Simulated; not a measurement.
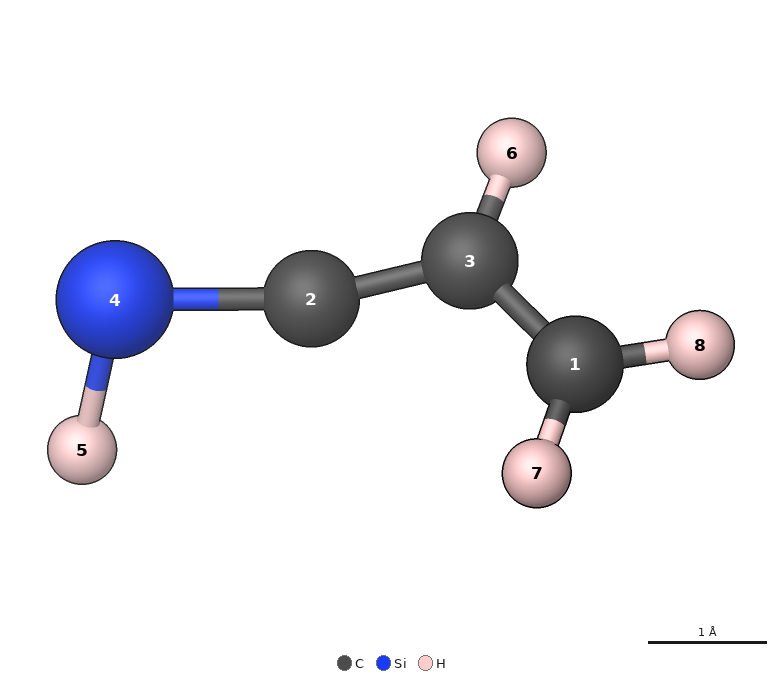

The view is orthographic, and the bar gives the scale. Computed geometry: PBE0-D4/def2-TZVP optimisation. No frequency run is at hand to confirm it as a minimum.

Write Cartesian coordinates in Å in the frame of the picture: x to the right, y up, z towards the viewer, origin at the mean of the atomic positions.

```xyz
8
C3H4Si
C    1.39  -0.29   0.44
C   -0.87   0.27  -0.13
C    0.49   0.60  -0.04
Si  -2.54   0.26  -0.12
H   -2.82  -1.02  -0.85
H    0.84   1.52  -0.50
H    1.06  -1.22   0.88
H    2.45  -0.12   0.33
```

Time and hardware: the PBE0-D4/def2-TZVP run behind this (8 atoms in its input) took 31 s of wall time on 2 threads of Arm Neoverse V2. The host was shared with other jobs. The program was a development build.
